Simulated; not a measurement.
# CsGa: structure types compared, part 3 of 4

Which of 2 starting structures gives the lowest energy for CsGa? Each is relaxed alike.

DFT PBE, scalar-relativistic, plane waves, PAW. Earlier steps stand in the parts before.

### Step 9. Relaxing cell and atoms (candidate B)

Contents of input.yaml:

```yaml
crystal:
  lattice:
    - [0.0, 4.0767895092, 4.0767895092]
    - [4.0767895092, 0.0, 4.0767895092]
    - [4.0767895092, 4.0767895092, 0.0]
  atoms:
    - { symbol: Cs, position: [0.5, 0.5, 0.5] }
    - { symbol: Cs, position: [0.75, 0.75, 0.75] }
    - { symbol: Ga, position: [0.0, 0.0, 0.0] }
    - { symbol: Ga, position: [0.25, 0.25, 0.25] }
basis:
  ecutwfc: 420
kpoints:
  mp_grid: { grid: [10, 10, 10] }
hamiltonian:
  xc: pbe
scf:
  occupations: { method: gaussian, width: 0.1 }
output:
  forces: true
  stress: true
  eigenvalues: true
relax:
  adjacent_minimum: "off"
  f_tol: 0.01
  max_steps: 80
  cell: { stress_tol: 0.05 }
```

Run with:

```
$ dft run input.yaml --threads 1 --pin off --max-ram 2560MiB --backend cpu --events-out ev --progress --plain --runs-dir out
```

What it wrote:

```text
Warning: RAYON_NUM_THREADS=1 ignored (pool sized by the plan → 1); use --threads N
Engine: dft, x86_64-unknown-linux-gnu
Pseudopotentials: kind: paw
Pseudopotential: Cs, paw, valence charge 9, recommended cutoff 420 eV (normal), Cs.paw
Pseudopotential: Ga, paw, valence charge 13, recommended cutoff 420 eV (normal), Ga.paw
Functional definition: PBE
  parameter kappa = 0.804
  parameter beta = 0.06672455060314922
  exchange = pbe_x(kappa = kappa, mu = beta*pi^2/3)
  correlation = pbe_c(beta = beta)
Crystal: 4 atoms, lattice volume = 135.514 Å³
Basis set: ecut = 420 eV, 2685 PW (Γ), exchange–correlation on 80×80×80 points (8 copies of the dense FFT grid, shifted against one another)
Bands: 27, of which v1, the nominal top of the filled ones, is band 22 counted from 1 (21 counted from 0)
Symmetry: 48 space group operations
Space group: Fd-3m (ITA 227), of the structure as read, at distance tolerance 5.1e-5 Å
k-points: 47 of 1000
Non-local potential: Cs, projectors of the file, l = 0: 3, l = 1: 2, l = 2: 2, l = 3: 2
Non-local potential: Ga, projectors of the file, l = 0: 2, l = 1: 2, l = 2: 3, l = 3: 1
PAW form: soft (Blöchl's): semilocal exchange-correlation on the pseudo side does not see the compensation charge
PAW one-centre angular grid: Cs, 194 points (default); XC on 64 Gauss nodes
PAW one-centre angular grid: Ga, 590 points (default); XC on 64 Gauss nodes
Initial density: superposition of atomic densities (neutral atoms: chi_scale 0, normalization atom), corrected by the library's trained network
Initial wavefunctions: pseudopotential atomic-orbital guess
Functional: x = pbe(κ = 0.804, μ = 0.2195149727645171), c = pbe(β = 0.06672455060314922)
SCF iter   1: F=—  HF=-18906.638954 eV  |F-HF|=—  |Δ(HF+E_count)|=         —  Δρ=1.40e-3  dr2=5.84e-3  ethr=1.77e-3  ⟨swp⟩=8.2  Hψ=5976  notcnv=0
preconditioner: auto → Kerker (q_TF=auto, 2.262 Å⁻¹)  [metal: Δε(μ)=0.010 eV  Ē_g=12.818 eV  σ=0.100 eV  W_gap=0.06  n_scr=26 (ndim 8)  ℏωp=20.2 eV  f_vac=0.000  D(μ)=0.99/eV (n_scr^D=0)]
SCF iter   2: F=—  HF=-18906.637775 eV  |F-HF|=—  |Δ(HF+E_count)|=   1.18e-3  Δρ=9.14e-4  dr2=3.15e-3  ethr=1.33e-5  ⟨swp⟩=2.0  Hψ=2578  notcnv=0  defer=1
SCF iter   3: F=—  HF=-18906.637333 eV  |F-HF|=—  |Δ(HF+E_count)|=   4.42e-4  Δρ=4.91e-4  dr2=3.83e-4  ethr=7.17e-6  ⟨swp⟩=2.0  Hψ=2196  notcnv=0  defer=1
SCF iter   4: F=—  HF=-18906.637067 eV  |F-HF|=—  |Δ(HF+E_count)|=   2.66e-4  Δρ=1.96e-4  dr2=7.27e-5  ethr=8.70e-7  ⟨swp⟩=2.0  Hψ=2192  notcnv=0  defer=1
SCF iter   5: F=—  HF=-18906.637043 eV  |F-HF|=—  |Δ(HF+E_count)|=   2.47e-5  Δρ=9.73e-5  dr2=1.08e-5  ethr=1.65e-7  ⟨swp⟩=2.0  Hψ=2203  notcnv=0  defer=1
SCF iter   6: F=—  HF=-18906.637047 eV  |F-HF|=—  |Δ(HF+E_count)|=   4.94e-6  Δρ=1.45e-5  dr2=2.71e-7  ethr=2.46e-8  ⟨swp⟩=2.4  Hψ=2273  notcnv=0  defer=1
SCF iter   7: F=-18906.637048 eV  HF=-18906.637048 eV  |F-HF|=5.16e-9  |Δ(HF+E_count)|=   2.98e-7  Δρ=4.26e-6  dr2=1.74e-8  ethr=2.27e-10  ⟨swp⟩=7.4  Hψ=5804  notcnv=0
SCF 1 converged in 7 iterations: F = -18906.637048 eV  dr2 = 1.74e-8
relax step   1: F+E_penalty+E_count = -18906.63704775 eV  Δ(F+E_penalty+E_count) = +0.000e0 eV  max|allowed force component| = 2.602e-17 eV/Å  Δτ_max = 0.0000 Å  P = +1.362 GPa  Ω = 135.514 Å³  (7 SCF iters, dr2 threshold 1.00e-7 eV, accepted)
Crystal: 4 atoms, lattice volume = 140.573 Å³
Basis set: ecut = 420 eV, 2733 PW (Γ), exchange–correlation on 80×80×80 points (8 copies of the dense FFT grid, shifted against one another)
Initial density: handed on by an earlier stage of this run
Initial wavefunctions: those handed on with the density
iter 1 solved again at ethr=5.27e-6 eV; its pass at ethr=3.10e-3 eV (dr2=2.32e-3 eV) is discarded
SCF iter   1: F=—  HF=-18906.670461 eV  |F-HF|=—  |Δ(HF+E_count)|=         —  Δρ=9.93e-4  dr2=2.32e-3  ethr=5.27e-6  ⟨swp⟩=2.8  Hψ=7945  notcnv=0
preconditioner: auto → Kerker (q_TF=auto, 2.248 Å⁻¹)  [metal: Δε(μ)=0.013 eV  Ē_g=12.834 eV  σ=0.100 eV  W_gap=0.07  n_scr=26 (ndim 8)  ℏωp=19.8 eV  f_vac=0.000  D(μ)=1.22/eV (n_scr^D=0)]
SCF iter   2: F=—  HF=-18906.669839 eV  |F-HF|=—  |Δ(HF+E_count)|=   6.22e-4  Δρ=5.88e-4  dr2=7.68e-4  ethr=5.27e-6  ⟨swp⟩=2.0  Hψ=2001  notcnv=0
SCF iter   3: F=—  HF=-18906.669612 eV  |F-HF|=—  |Δ(HF+E_count)|=   2.27e-4  Δρ=2.85e-4  dr2=1.94e-4  ethr=1.74e-6  ⟨swp⟩=2.0  Hψ=2215  notcnv=0
SCF iter   4: F=—  HF=-18906.669523 eV  |F-HF|=—  |Δ(HF+E_count)|=   8.93e-5  Δρ=5.94e-5  dr2=4.68e-6  ethr=4.42e-7  ⟨swp⟩=2.0  Hψ=2215  notcnv=0
SCF iter   5: F=-18906.669526 eV  HF=-18906.669526 eV  |F-HF|=1.70e-8  |Δ(HF+E_count)|=   3.79e-6  Δρ=1.03e-5  dr2=2.90e-7  ethr=9.09e-10  ⟨swp⟩=4.3  Hψ=6873  notcnv=0
SCF 2 converged in 5 iterations: F = -18906.669526 eV  dr2 = 2.90e-7
relax step   2: F+E_penalty+E_count = -18906.66952647 eV  Δ(F+E_penalty+E_count) = -3.248e-2 eV  max|allowed force component| = 2.949e-17 eV/Å  Δτ_max = 0.0000 Å  P = +0.740 GPa  Ω = 140.573 Å³  energy of the carried Pulay correction = -3.407e-4 eV  (5 SCF iters, dr2 threshold 4.00e-7 eV, accepted)
Crystal: 4 atoms, lattice volume = 147.090 Å³
Basis set: ecut = 420 eV, 2891 PW (Γ), exchange–correlation on 80×80×80 points (8 copies of the dense FFT grid, shifted against one another)
iter 1 solved again at ethr=8.36e-6 eV; its pass at ethr=3.10e-3 eV (dr2=3.68e-3 eV) is discarded
SCF iter   1: F=—  HF=-18906.687277 eV  |F-HF|=—  |Δ(HF+E_count)|=         —  Δρ=1.20e-3  dr2=3.67e-3  ethr=8.36e-6  ⟨swp⟩=2.7  Hψ=8159  notcnv=0
preconditioner: auto → Kerker (q_TF=auto, 2.231 Å⁻¹)  [metal: Δε(μ)=0.026 eV  Ē_g=12.796 eV  σ=0.100 eV  W_gap=0.15  n_scr=26 (ndim 8)  ℏωp=19.4 eV  f_vac=0.000  D(μ)=1.49/eV (n_scr^D=8)]
SCF iter   2: F=—  HF=-18906.686314 eV  |F-HF|=—  |Δ(HF+E_count)|=   9.63e-4  Δρ=7.12e-4  dr2=1.23e-3  ethr=8.34e-6  ⟨swp⟩=2.0  Hψ=1994  notcnv=0
SCF iter   3: F=—  HF=-18906.685956 eV  |F-HF|=—  |Δ(HF+E_count)|=   3.58e-4  Δρ=3.44e-4  dr2=3.00e-4  ethr=2.80e-6  ⟨swp⟩=2.0  Hψ=2215  notcnv=0
SCF iter   4: F=—  HF=-18906.685817 eV  |F-HF|=—  |Δ(HF+E_count)|=   1.39e-4  Δρ=7.23e-5  dr2=7.95e-6  ethr=6.82e-7  ⟨swp⟩=2.0  Hψ=2217  notcnv=0
SCF iter   5: F=—  HF=-18906.685822 eV  |F-HF|=—  |Δ(HF+E_count)|=   5.67e-6  Δρ=1.38e-5  dr2=5.88e-7  ethr=1.81e-8  ⟨swp⟩=3.0  Hψ=2339  notcnv=0
SCF iter   6: F=-18906.685823 eV  HF=-18906.685823 eV  |F-HF|=1.80e-8  |Δ(HF+E_count)|=   1.16e-7  Δρ=6.75e-6  dr2=1.13e-7  ethr=9.09e-10  ⟨swp⟩=7.2  Hψ=6044  notcnv=0
SCF 3 converged in 6 iterations: F = -18906.685823 eV  dr2 = 1.13e-7
relax step   3: F+E_penalty+E_count = -18906.68582251 eV  Δ(F+E_penalty+E_count) = -1.630e-2 eV  max|allowed force component| = 2.060e-17 eV/Å  Δτ_max = 0.0000 Å  P = +0.110 GPa  Ω = 147.090 Å³  energy of the carried Pulay correction = -7.616e-4 eV  (6 SCF iters, dr2 threshold 4.00e-7 eV, accepted)
Crystal: 4 atoms, lattice volume = 148.286 Å³
iter 1 solved again at ethr=6.07e-7 eV; its pass at ethr=3.10e-3 eV (dr2=2.67e-4 eV) is discarded
SCF iter   1: F=—  HF=-18906.686247 eV  |F-HF|=—  |Δ(HF+E_count)|=         —  Δρ=2.08e-4  dr2=1.14e-4  ethr=6.07e-7  ⟨swp⟩=2.1  Hψ=6775  notcnv=0
preconditioner: auto → Kerker (q_TF=auto, 2.228 Å⁻¹)  [metal: Δε(μ)=0.028 eV  Ē_g=12.744 eV  σ=0.100 eV  W_gap=0.16  n_scr=26 (ndim 8)  ℏωp=19.3 eV  f_vac=0.000  D(μ)=1.54/eV (n_scr^D=8)]
SCF iter   2: F=—  HF=-18906.686219 eV  |F-HF|=—  |Δ(HF+E_count)|=   2.86e-5  Δρ=1.23e-4  dr2=3.93e-5  ethr=2.59e-7  ⟨swp⟩=2.0  Hψ=2032  notcnv=0
SCF iter   3: F=—  HF=-18906.686202 eV  |F-HF|=—  |Δ(HF+E_count)|=   1.65e-5  Δρ=6.02e-5  dr2=9.15e-6  ethr=8.93e-8  ⟨swp⟩=2.0  Hψ=2215  notcnv=0
SCF iter   4: F=—  HF=-18906.686194 eV  |F-HF|=—  |Δ(HF+E_count)|=   8.22e-6  Δρ=1.30e-5  dr2=2.74e-7  ethr=2.08e-8  ⟨swp⟩=2.0  Hψ=2220  notcnv=0
SCF iter   5: F=-18906.686194 eV  HF=-18906.686194 eV  |F-HF|=8.17e-9  |Δ(HF+E_count)|=   1.79e-7  Δρ=2.69e-6  dr2=2.74e-8  ethr=6.83e-11  ⟨swp⟩=4.7  Hψ=6662  notcnv=0
SCF 4 converged in 5 iterations: F = -18906.686194 eV  dr2 = 2.74e-8
relax step   4: F+E_penalty+E_count = -18906.68619406 eV  Δ(F+E_penalty+E_count) = -3.716e-4 eV  max|allowed force component| = 2.082e-17 eV/Å  Δτ_max = 0.0000 Å  P = +0.011 GPa  Ω = 148.286 Å³  energy of the carried Pulay correction = -8.368e-4 eV  (5 SCF iters, dr2 threshold 3.00e-8 eV, accepted)
Initial wavefunctions: pseudopotential atomic-orbital guess (no wavefunctions were taken with the density)
iter 1 solved again at ethr=5.40e-7 eV; its pass at ethr=3.10e-3 eV (dr2=2.37e-4 eV) is discarded
SCF iter   1: F=—  HF=-18906.677632 eV  |F-HF|=—  |Δ(HF+E_count)|=         —  Δρ=6.41e-4  dr2=1.54e-5  ethr=5.40e-7  ⟨swp⟩=3.4  Hψ=9424  notcnv=0
preconditioner: auto → Kerker (q_TF=auto, 2.228 Å⁻¹)  [metal: Δε(μ)=0.028 eV  Ē_g=12.736 eV  σ=0.100 eV  W_gap=0.16  n_scr=26 (ndim 8)  ℏωp=19.3 eV  f_vac=0.000  D(μ)=1.54/eV (n_scr^D=8)]
SCF iter   2: F=—  HF=-18906.684557 eV  |F-HF|=—  |Δ(HF+E_count)|=   6.93e-3  Δρ=3.26e-4  dr2=4.44e-6  ethr=3.51e-8  ⟨swp⟩=2.0  Hψ=2219  notcnv=0
SCF iter   3: F=—  HF=-18906.686814 eV  |F-HF|=—  |Δ(HF+E_count)|=   2.26e-3  Δρ=4.15e-5  dr2=1.12e-7  ethr=1.01e-8  ⟨swp⟩=2.0  Hψ=2211  notcnv=0
SCF iter   4: F=—  HF=-18906.686850 eV  |F-HF|=—  |Δ(HF+E_count)|=   3.59e-5  Δρ=4.53e-6  dr2=1.78e-8  ethr=2.55e-10  ⟨swp⟩=2.0  Hψ=2219  notcnv=0
SCF iter   5: F=—  HF=-18906.686850 eV  |F-HF|=—  |Δ(HF+E_count)|=   2.60e-8  Δρ=1.40e-6  dr2=3.29e-9  ethr=4.06e-11  ⟨swp⟩=2.0  Hψ=2046  notcnv=0
SCF iter   6: F=—  HF=-18906.686850 eV  |F-HF|=—  |Δ(HF+E_count)|=   1.03e-9  Δρ=6.47e-7  dr2=7.14e-10  ethr=7.47e-12  ⟨swp⟩=2.0  Hψ=2218  notcnv=0
SCF iter   7: F=—  HF=-18906.686850 eV  |F-HF|=—  |Δ(HF+E_count)|=   4.29e-9  Δρ=2.32e-7  dr2=1.95e-10  ethr=1.62e-12  ⟨swp⟩=2.5  Hψ=2036  notcnv=0
SCF iter   8: F=-18906.686850 eV  HF=-18906.686850 eV  |F-HF|=7.28e-12  |Δ(HF+E_count)|=    0.00e0  Δρ=8.55e-8  dr2=3.31e-11  ethr=1.00e-12  ⟨swp⟩=3.3  Hψ=4836  notcnv=0
SCF 5 converged in 8 iterations: F = -18906.686850 eV  dr2 = 3.31e-11
relax step   5: F+E_penalty+E_count = -18906.68684966 eV  Δ(F+E_penalty+E_count) = -6.556e-4 eV  max|allowed force component| = 2.718e-17 eV/Å  Δτ_max = 0.0000 Å  P = +0.008 GPa  Ω = 148.286 Å³  stress off target by 7.67e-3 GPa  SCF on the basis re-selected at this cell (its energy is not comparable with the rows above)  (8 SCF iters)
basis re-selected at this cell: Δ(F+E_penalty+E_count) = -6.556e-4 eV, ΔP = -0.003 GPa vs the last step (what re-selecting the basis moved, of the pressure what is left beyond the Pulay correction that the steps carried, after the strain that the cell walked since its last selection, with what the two solves' SCF thresholds leave and, on support functions, any second-order correction that the steps lacked; it is no measure of the basis error at this ecutwfc). This SCF's stress stands 7.67e-3 GPa from its target on what of the cell is left free (relax.cell.stress_tol is 5.00e-2 GPa) and its largest allowed force component is 2.72e-17 eV/Å (relax.f_tol is 1.00e-2 eV/Å): within both
SCF converged after 8 iterations
Free energy (F): -18906.686850 eV
Harris-Foulkes:  -18906.686850 eV  (|F-HF|=7.28e-12)
Internal energy: -18906.679142 eV  (E = F + TS)
E sigma→0 (E₀):  -18906.682996 eV
Entropy (-TS):   -0.007707 eV (-1.927 meV/atom)
Fermi energy:    6.538293 eV
--- Per-component energies (eV) ---
  E_band       = -234.693597
  E_kinetic    = 512.960141
  E_local      = -4900.935143  (includes V_loc(G=0)·N_el)
  E_nonlocal   = 903.027140
  E_hartree    = 2233.759599
  E_xc         = -486.029095
  E_vxc        = -367.304521  (∫ρ·V_xc dr)
  E_paw        = -14102.839218  (= ΣΔE_a)
  E_vpaw       = -849.960415  (= ΣTr[D̂ρ^β])
  E_aug_tail   = -0.000233  (compensation charges beyond the density's cutoff)
  E_ewald      = -3066.622334
  E_smearing   = -0.007707  (= −TS)
  E_closure    = 0.000000  (closes the sum)
  Σ components = -18906.686850   (vs F -18906.686850, Δ=0.00e0)
--- Forces (eV/Å), atoms counted from 1 ---
  atom   1  Cs    -0.00000000     0.00000000     0.00000000
  atom   2  Cs     0.00000000    -0.00000000    -0.00000000
  atom   3  Ga     0.00000000    -0.00000000    -0.00000000
  atom   4  Ga    -0.00000000     0.00000000     0.00000000
  max |Σ_I F_I| component: 6.94e-18 eV/Å
--- Stress (GPa, compression-positive) ---
        0.007667      -0.000000      -0.000000
       -0.000000       0.007667      -0.000000
       -0.000000      -0.000000       0.007667
  P = ⅓ Tr σ = 0.0077 GPa (0.077 kbar)
--- Band table (eV; the first three rows and the last of 47) ---
  k-point 0: bands = ["-16.4536", "-15.9678", "-8.1323", "-8.1323", "-8.1323", "-8.1290", "-8.1290", "-8.1093", "-8.1093", "-8.1093", "-8.1083", "-8.1083", "-3.5702", "-3.5702", "-3.5702", "-2.7186", "-2.7186", "-2.7186", "0.1650", "3.0963", "6.4966", "6.4966", "6.4966", "8.0781", "8.0781", "8.0781", "8.2615"]
  k-point 1: bands = ["-16.4451", "-15.9770", "-8.1330", "-8.1330", "-8.1318", "-8.1281", "-8.1281", "-8.1103", "-8.1103", "-8.1094", "-8.1074", "-8.1074", "-3.5861", "-3.5861", "-3.5834", "-2.7299", "-2.7002", "-2.7002", "0.2554", "2.9862", "6.4019", "6.4019", "6.6497", "7.8819", "8.0893", "8.0893", "8.4879"]
  k-point 2: bands = ["-16.4209", "-16.0031", "-8.1340", "-8.1340", "-8.1308", "-8.1267", "-8.1267", "-8.1115", "-8.1115", "-8.1094", "-8.1064", "-8.1064", "-3.6298", "-3.6247", "-3.6247", "-2.7352", "-2.6551", "-2.6551", "0.4855", "2.7259", "6.2233", "6.2233", "6.6929", "8.0143", "8.1107", "8.1107", "9.0531"]
  k-point 46: bands = ["-16.2159", "-16.2159", "-8.1356", "-8.1356", "-8.1236", "-8.1236", "-8.1185", "-8.1185", "-8.1151", "-8.1151", "-8.1021", "-8.1021", "-3.9162", "-3.9162", "-3.1728", "-3.1728", "-2.4021", "-2.4021", "1.5225", "1.5225", "6.1082", "6.1082", "8.0393", "8.0393", "8.5076", "8.5076", "10.2258"]
--- Relaxed structure (4 steps of the walk, 4 accepted, 1 SCFs on fresh bases) ---
  F+E_penalty+E_count = -18906.68684966 eV   max|allowed force component| = 2.718e-17 eV/Å   (the final SCF, on the basis selected at the relaxed cell)
  cell:  # Å, volume = 148.2861 Å³
    - [5.859677837829929e-34, 4.2010399654928765, 4.2010399654928765]
    - [4.2010399654928765, -7.133520846053826e-34, 4.2010399654928765]
    - [4.2010399654928765, 4.2010399654928765, -6.623983642764267e-34]
  atoms:
    - { symbol: Cs, position: [0.5, 0.5, 0.5] }
    - { symbol: Cs, position: [0.7499999999999999, 0.7499999999999999, 0.7499999999999999] }
    - { symbol: Ga, position: [-6.278699941564718e-34, 5.4196826285376896e-34, 4.889755370984676e-34] }
    - { symbol: Ga, position: [0.25, 0.25, 0.25] }
```

It took 52 s on 1 thread of Intel Xeon Platinum 8488C (Sapphire Rapids), shared host; peak memory 0.53 GiB.

Relaxation path:

| step | E - E(step 1) (eV/cell) | largest force component (eV/Å) | pressure (GPa) | volume (Å³) |
| --- | --- | --- | --- | --- |
| 1 | 0.0000 | 0.0000 | 1.36 | 135.51 |
| 2 | -0.0325 | 0.0000 | 0.74 | 140.57 |
| 3 | -0.0488 | 0.0000 | 0.11 | 147.09 |
| 4 | -0.0491 | 0.0000 | 0.01 | 148.29 |
| 5 | -0.0498 | 0.0000 | 0.01 | 148.29 |

Step 1 is the start. Step 5 repeats the geometry before it on a plane-wave basis chosen anew for that cell, so its energy need not be comparable with the rows above.

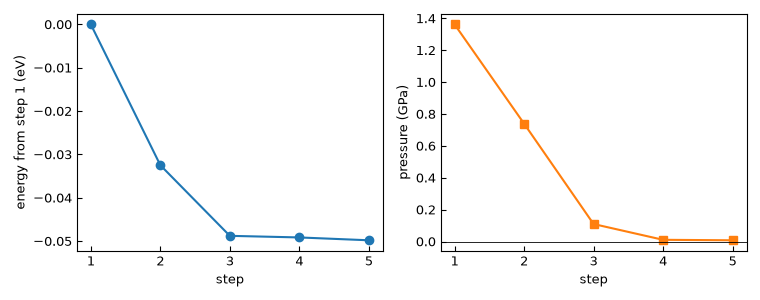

Energy and pressure along the relaxation.

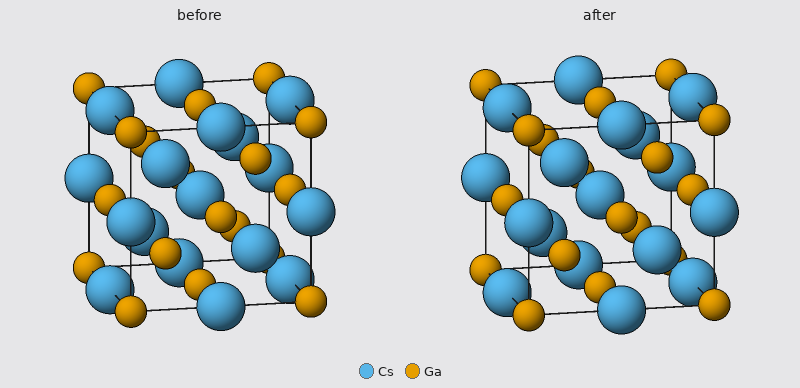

The structure before (left) and after (right) the relaxation, drawn at the same scale.

Lengths and angles in the start's conventional setting:

|  | before | after | change |
| --- | --- | --- | --- |
| a (Å) | 8.154 | 8.402 | +3.0 % |
| b (Å) | 8.154 | 8.402 | +3.0 % |
| c (Å) | 8.154 | 8.402 | +3.0 % |
| volume (Å³/atom) | 33.88 | 37.07 | +9.4 % |
| shortest distance (Å) | 3.531 | 3.638 | +3.0 % |
| space group (0.01 Å) | Fd-3m | Fd-3m | same |

The run keeps the 48 symmetry operations of the start, so it could not have lowered the symmetry.

[end of part 3 of 4]
